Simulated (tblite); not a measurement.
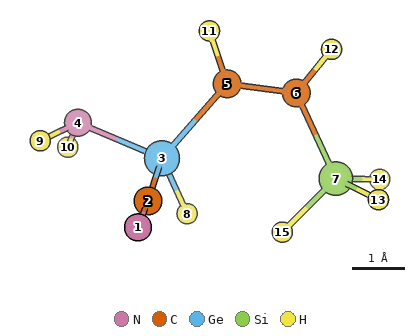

*The structure as given in the input (ball-and-stick view, seen at a tilt; atoms are numbered from 1 in the order of the input). Sticks mark near contacts.*

**Geometry relaxation of C3H8GeN2Si (part 1 of 2)**

System: C3H8GeN2Si.
Method: GFN2-xTB geometry optimisation, gas phase (tblite 0.8.0).

## What the program printed
```
step      E/eV     max force
  0    -541.03686    2.559
  1    -541.00664    7.822
  2    -541.20127    1.626
  3    -541.23318    1.099
  4    -541.25896    0.387
  5    -541.28875    0.556
  6    -541.30533    0.419
  7    -541.32053    0.270
  8    -541.33085    0.320
  9    -541.34448    0.501
 10    -541.36042    0.540
 11    -541.37643    0.360
 12    -541.38707    0.216
 13    -541.39392    0.253
 14    -541.40111    0.295
 15    -541.41126    0.318
 16    -541.42277    0.271
 17    -541.43192    0.209
 18    -541.43795    0.186
 19    -541.44253    0.195
 20    -541.44644    0.173
 21    -541.44982    0.143
 22    -541.45242    0.133
 23    -541.45457    0.147
 24    -541.45627    0.124
 25    -541.45756    0.089
 26    -541.45885    0.120
 27    -541.46060    0.177
 28    -541.46290    0.191
 29    -541.46518    0.126
 30    -541.46681    0.084
 31    -541.46792    0.091
 32    -541.46911    0.117
 33    -541.47062    0.130
 34    -541.47197    0.095
 35    -541.47283    0.058
 36    -541.47340    0.067
 37    -541.47398    0.062
 38    -541.47458    0.061
 39    -541.47507    0.060
 40    -541.47546    0.053
 41    -541.47593    0.060
 42    -541.47671    0.083
 43    -541.47780    0.084
 44    -541.47871    0.054
 45    -541.47933    0.056
 46    -541.47987    0.057
 47    -541.48068    0.078
 48    -541.48216    0.127
 49    -541.48464    0.167
 50    -541.48773    0.252
 51    -541.49123    0.118
 52    -541.49220    0.518
 53    -541.49688    0.153
 54    -541.49936    0.293
 55    -541.50340    0.267
 56    -541.50656    0.121
 57    -541.50921    0.112
 58    -541.51131    0.191
 59    -541.51035    0.290
 60    -541.51366    0.093
 61    -541.51462    0.090
 62    -541.51705    0.107
 63    -541.51790    0.104
 64    -541.52020    0.089
 65    -541.52129    0.094
 66    -541.52235    0.069
 67    -541.52284    0.084
 68    -541.52322    0.059
 69    -541.52369    0.073
 70    -541.52456    0.115
 71    -541.52582    0.143
 72    -541.52727    0.100
 73    -541.52821    0.075
 74    -541.52884    0.071
 75    -541.52933    0.069
 76    -541.53000    0.082
 77    -541.53082    0.099
 78    -541.53173    0.092
 79    -541.53242    0.058
 80    -541.53281    0.037
 81    -541.53302    0.033
 82    -541.53322    0.035
 83    -541.53355    0.040
 84    -541.53403    0.060
 85    -541.53459    0.066
 86    -541.53493    0.053
 87    -541.53507    0.025
 88    -541.53514    0.024
 89    -541.53527    0.031
 90    -541.53545    0.037
 91    -541.53561    0.034
 92    -541.53572    0.034
 93    -541.53578    0.043
 94    -541.53584    0.040
 95    -541.53594    0.032
 96    -541.53607    0.039
 97    -541.53618    0.029
 98    -541.53625    0.031
 99    -541.53633    0.034
100    -541.53644    0.042
101    -541.53657    0.046
102    -541.53668    0.032
103    -541.53676    0.020
104    -541.53680    0.017
105    -541.53685    0.037
106    -541.53693    0.038
107    -541.53708    0.050
108    -541.53732    0.045
109    -541.53753    0.033
110    -541.53764    0.027
111    -541.53771    0.020
112    -541.53780    0.030
113    -541.53799    0.048
114    -541.53822    0.052
115    -541.53840    0.033
116    -541.53848    0.023
117    -541.53855    0.021
118    -541.53865    0.031
119    -541.53880    0.042
120    -541.53893    0.032
121    -541.53899    0.014
122    -541.53902    0.011
123    -541.53904    0.014
124    -541.53907    0.025
125    -541.53913    0.030
126    -541.53920    0.024
127    -541.53924    0.012
128    -541.53926    0.011
129    -541.53928    0.011
130    -541.53931    0.015
131    -541.53935    0.016
132    -541.53941    0.014
133    -541.53944    0.011
134    -541.53946    0.008
```

## Trajectory as extended XYZ (Å, eV, eV/Å), 15 of the 135 frames kept, from step=0 to step=134
```
15
Properties=species:S:1:pos:R:3:forces:R:3 step=0 energy=-541.03686
N     1.7377   -2.1092   -1.9381   -0.5680   1.5620   1.6440
C     1.4587   -1.3448   -1.1047    0.6040  -1.7980  -1.7180
Ge    1.0464   -0.0977    0.2869    0.2540   0.1320   0.7740
N     2.6180    0.7272    0.8254    0.7360  -1.4200   0.6620
C    -0.1525    1.2204   -0.4269   -1.3860   0.5980  -0.4730
C    -1.4841    1.0462   -0.5014    0.8940   0.5750  -0.1240
Si   -2.2993   -0.4837    0.0963   -0.9810  -1.3630   0.0870
H     0.4461   -0.8586    1.4977    0.4280   0.1640  -0.3600
H     3.3969    0.2145    0.3385   -0.6350   0.8570   0.7990
H     2.7139    0.5229    1.8612    0.1990   0.4620  -1.4960
H     0.2233    2.1624   -0.8174    0.3670  -0.1210   0.1290
H    -2.1306    1.8183   -0.9140    0.2500   0.0670  -0.0130
H    -3.0157   -1.1900   -0.9927    0.1310   0.2660   0.1150
H    -3.2551   -0.1836    1.1648   -0.0050   0.1140   0.0320
H    -1.3082   -1.4363    0.6027   -0.2890  -0.0960  -0.0570
15
Properties=species:S:1:pos:R:3:forces:R:3 step=10 energy=-541.36042
N     1.7235   -2.0874   -1.9212   -0.0520   0.0410   0.1210
C     1.4538   -1.3725   -1.0664    0.1010  -0.1920  -0.3300
Ge    1.0575   -0.0892    0.2960    0.3010   0.0460   0.4460
N     2.6565    0.6148    0.8322   -0.0400   0.0950  -0.0670
C    -0.1939    1.2288   -0.4249   -0.2940  -0.1920   0.0540
C    -1.5118    1.0383   -0.5023    0.2680  -0.1610   0.0940
Si   -2.3896   -0.5330    0.0810   -0.0620  -0.1040  -0.0200
H     0.5442   -0.8635    1.4841   -0.0280  -0.0330   0.0390
H     3.5033    0.3197    0.3684   -0.0410   0.0370  -0.0260
H     2.8187    0.6240    1.8307   -0.0010   0.0350  -0.1140
H     0.2606    2.1401   -0.7849    0.0190   0.1760  -0.0430
H    -2.1266    1.8263   -0.9266    0.0020   0.0180  -0.0150
H    -3.0739   -1.1583   -1.0641   -0.0090   0.1840   0.1170
H    -3.2953   -0.1533    1.1818    0.0270  -0.0130  -0.1770
H    -1.4315   -1.5269    0.5943   -0.1910   0.0640  -0.0790
15
Properties=species:S:1:pos:R:3:forces:R:3 step=19 energy=-541.44253
N     1.6866   -2.1168   -1.9106    0.0190   0.0380   0.0130
C     1.5019   -1.3729   -1.0597   -0.0280  -0.0620   0.0660
Ge    1.1318   -0.1191    0.3633    0.1360   0.0240   0.1370
N     2.7143    0.6813    0.8001   -0.0320   0.0060  -0.0120
C    -0.1627    1.1693   -0.3475   -0.1000  -0.0910  -0.0110
C    -1.4699    0.9565   -0.4658    0.0200  -0.0010   0.0080
Si   -2.4681   -0.5550    0.0460   -0.0230  -0.0480   0.0390
H     0.6126   -0.9198    1.5529    0.0890   0.0340  -0.1320
H     3.5640    0.4212    0.3192   -0.1120  -0.0350  -0.0760
H     2.9297    0.7659    1.7832   -0.0700   0.0360  -0.0150
H     0.2416    2.1062   -0.7171    0.1540  -0.0040   0.0720
H    -2.0611    1.7496   -0.9127   -0.0550   0.0770  -0.0390
H    -3.2164   -1.0109   -1.1300    0.0190   0.0240   0.0280
H    -3.3886   -0.1103    1.1026    0.0110  -0.0190  -0.0340
H    -1.6200   -1.6372    0.5542   -0.0280   0.0210  -0.0440
15
Properties=species:S:1:pos:R:3:forces:R:3 step=29 energy=-541.46518
N     1.6953   -2.1136   -1.8890    0.0400  -0.0500  -0.0190
C     1.5174   -1.3990   -1.0124   -0.0170   0.0000  -0.0160
Ge    1.1426   -0.1434    0.3984    0.0570  -0.0190   0.1110
N     2.6987    0.7446    0.7585   -0.0020  -0.0730   0.0060
C    -0.1573    1.1288   -0.3102   -0.0470  -0.0020   0.0130
C    -1.4646    0.9509   -0.4651   -0.0100  -0.0120   0.0590
Si   -2.4946   -0.5452    0.0253   -0.0700  -0.0680   0.0380
H     0.6868   -0.9764    1.5811    0.0170   0.0090  -0.0070
H     3.5256    0.4345    0.2662   -0.0280   0.0020  -0.0310
H     2.9452    0.8502    1.7334   -0.0550   0.0440  -0.0360
H     0.3048    2.0553   -0.6347    0.0040   0.0790  -0.0240
H    -2.0429    1.7568   -0.9098    0.0510   0.0630  -0.0230
H    -3.2566   -0.9596   -1.1515   -0.0200  -0.0030  -0.0600
H    -3.4205   -0.1114    1.0803    0.0310   0.0110  -0.0030
H    -1.6844   -1.6643    0.5075    0.0490   0.0200  -0.0080
15
Properties=species:S:1:pos:R:3:forces:R:3 step=38 energy=-541.47458
N     1.7310   -2.1309   -1.8662    0.0100  -0.0270  -0.0040
C     1.5151   -1.4185   -0.9961    0.0050  -0.0140  -0.0090
Ge    1.1305   -0.1740    0.4231    0.0390  -0.0060   0.0410
N     2.6762    0.7373    0.7254    0.0130   0.0030   0.0140
C    -0.1631    1.1130   -0.2713   -0.0200   0.0040  -0.0170
C    -1.4698    0.9595   -0.4493   -0.0080  -0.0110  -0.0010
Si   -2.5137   -0.5380    0.0059   -0.0300  -0.0390   0.0210
H     0.7305   -1.0174    1.6178   -0.0300   0.0120  -0.0100
H     3.5007    0.4332    0.2282    0.0170  -0.0150   0.0250
H     2.9277    0.9292    1.6851   -0.0080   0.0090  -0.0600
H     0.3131    2.0357   -0.5895    0.0300   0.0500   0.0170
H    -2.0109    1.7856   -0.9037   -0.0300   0.0150   0.0060
H    -3.2713   -0.9410   -1.1810   -0.0040   0.0220   0.0030
H    -3.4203   -0.1161    1.0810   -0.0110  -0.0070  -0.0150
H    -1.6802   -1.6497    0.4686    0.0260   0.0040  -0.0110
15
Properties=species:S:1:pos:R:3:forces:R:3 step=48 energy=-541.48216
N     1.7705   -2.1764   -1.8348   -0.0030  -0.0230   0.0120
C     1.5236   -1.4519   -0.9832   -0.0230   0.0230  -0.0080
Ge    1.1164   -0.1852    0.4122    0.1140   0.0230   0.0210
N     2.6742    0.7228    0.6770    0.0140   0.0050   0.0800
C    -0.1706    1.1241   -0.2568   -0.0500   0.0060   0.0080
C    -1.4786    0.9793   -0.4358   -0.0150  -0.0310   0.0210
Si   -2.5064   -0.5350   -0.0026   -0.0480  -0.0540  -0.0390
H     0.7023   -1.0124    1.6164    0.0080   0.0040  -0.0070
H     3.5142    0.3626    0.2455   -0.0410  -0.0270   0.0480
H     2.8936    1.0117    1.6221   -0.0220  -0.0070  -0.1250
H     0.3133    2.0562   -0.5301    0.0120   0.0620  -0.0440
H    -2.0344    1.8100   -0.8633    0.0410   0.0500   0.0190
H    -3.2750   -0.9235   -1.1889    0.0260   0.0070   0.0140
H    -3.4264   -0.1530    1.0762    0.0240  -0.0090   0.0030
H    -1.6212   -1.6212    0.4241   -0.0370  -0.0290  -0.0040
15
Properties=species:S:1:pos:R:3:forces:R:3 step=57 energy=-541.50921
N     1.8372   -2.3199   -1.6988   -0.0400   0.0150   0.0020
C     1.5491   -1.5152   -0.9368   -0.0240   0.0180  -0.0160
Ge    1.1277   -0.1822    0.3913    0.0280  -0.0510   0.0450
N     2.7105    0.6929    0.5475    0.0150   0.0160  -0.0160
C    -0.1843    1.1484   -0.1817    0.0040  -0.0260  -0.0660
C    -1.4922    1.0098   -0.3707   -0.0320  -0.0190   0.1060
Si   -2.5248   -0.5393   -0.0665   -0.0100  -0.0200   0.0000
H     0.7092   -1.0030    1.6069    0.0290   0.0070   0.0150
H     3.5571    0.1652    0.3809   -0.0580   0.0250   0.0710
H     2.8570    1.3185    1.3278   -0.0250  -0.0390  -0.0560
H     0.2800    2.1086   -0.3818    0.0410   0.0660  -0.0180
H    -2.0382    1.8927   -0.6963   -0.0320  -0.0440  -0.0280
H    -3.3159   -0.8419   -1.2633    0.0540   0.0450  -0.0020
H    -3.4378   -0.2700    1.0533    0.0420   0.0330  -0.0180
H    -1.6390   -1.6566    0.2663    0.0080  -0.0250  -0.0210
15
Properties=species:S:1:pos:R:3:forces:R:3 step=67 energy=-541.52284
N     1.8058   -2.3518   -1.6739   -0.0680   0.0470   0.0160
C     1.5203   -1.5282   -0.9309    0.0130  -0.0270  -0.0170
Ge    1.1285   -0.1755    0.3873    0.0050  -0.0350  -0.0100
N     2.7224    0.6827    0.5032    0.0160   0.0030   0.0150
C    -0.1817    1.1629   -0.1724    0.0120  -0.0160  -0.0340
C    -1.4925    1.0109   -0.3243    0.0150   0.0000  -0.0160
Si   -2.5072   -0.5554   -0.0721    0.0080  -0.0060  -0.0170
H     0.7380   -0.9880    1.6175   -0.0130   0.0020   0.0190
H     3.5514    0.1042    0.5122    0.0010   0.0190   0.0080
H     2.8292    1.4081    1.1978   -0.0210   0.0140  -0.0120
H     0.2773    2.1262   -0.3801   -0.0080   0.0070   0.0190
H    -2.0685    1.8780   -0.6413    0.0390   0.0130  -0.0080
H    -3.2746   -0.7783   -1.3014    0.0050   0.0050   0.0240
H    -3.4109   -0.2839    1.0517   -0.0060  -0.0400   0.0060
H    -1.6419   -1.7040    0.2048    0.0020   0.0130   0.0070
15
Properties=species:S:1:pos:R:3:forces:R:3 step=77 energy=-541.53082
N     1.6995   -2.3426   -1.7193   -0.0270   0.0310   0.0550
C     1.4868   -1.5446   -0.9258   -0.0340   0.0080  -0.0190
Ge    1.1310   -0.1938    0.4068    0.0130  -0.0010  -0.0650
N     2.7137    0.6824    0.5060    0.0710   0.0350   0.0600
C    -0.1624    1.1516   -0.1740    0.0150  -0.0040   0.0250
C    -1.4735    1.0095   -0.3301    0.0080   0.0020   0.0000
Si   -2.4871   -0.5569   -0.0748   -0.0010  -0.0310  -0.0390
H     0.7418   -0.9819    1.6516   -0.0100  -0.0210   0.0090
H     3.5588    0.1299    0.5690   -0.0410   0.0350   0.0120
H     2.7803    1.4534    1.1576    0.0090  -0.0460  -0.0500
H     0.3022    2.1134   -0.3794    0.0010  -0.0230   0.0030
H    -2.0356    1.8805   -0.6589   -0.0080   0.0030  -0.0030
H    -3.2575   -0.7599   -1.3061    0.0060  -0.0180   0.0360
H    -3.3895   -0.3316    1.0598   -0.0010   0.0130   0.0010
H    -1.6128   -1.7017    0.1956   -0.0020   0.0160  -0.0230
```

The GFN2-xTB geometry optimisation behind this (15 atoms in its input) took 1.1 s of wall time on one thread of Intel Xeon Platinum 8375C, with a peak memory of 0.18 GiB. The host was shared with other jobs, which can slow a run.
